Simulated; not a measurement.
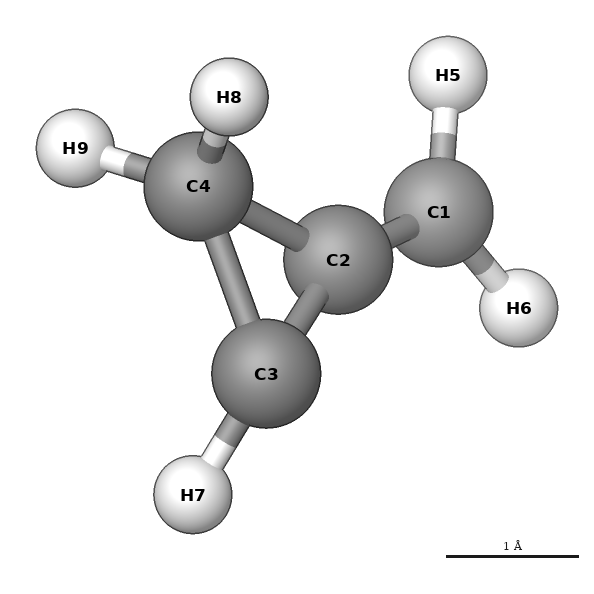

Atoms carry their numbers in the input. The species has charge −1 and is a spin singlet. The computed structure is the end point of a PBE0-D4/def2-TZVPD optimisation. No frequency run is at hand to confirm it as a minimum.

Estimate the angles C2–C1–H5, C2–C1–H6, C1–C2–C3, C1–C2–C4, C3–C2–C4, C2–C3–C4, C2–C3–H7, C4–C3–H7, C2–C4–C3, C2–C4–H8, C2–C4–H9, C3–C4–H8, C3–C4–H9.

```csv
angle,degrees
C2–C1–H5,121.0
C2–C1–H6,121.6
C1–C2–C3,156.0
C1–C2–C4,140.0
C3–C2–C4,63.6
C2–C3–C4,62.0
C2–C3–H7,129.3
C4–C3–H7,128.0
C2–C4–C3,54.4
C2–C4–H8,121.9
C2–C4–H9,115.1
C3–C4–H8,119.5
C3–C4–H9,123.0
```

Cost: the PBE0-D4/def2-TZVPD run behind this (9 atoms in its input) took 26 s on 2 threads of Arm Neoverse V2. The host was shared, so the time is rough. The program was a development build.
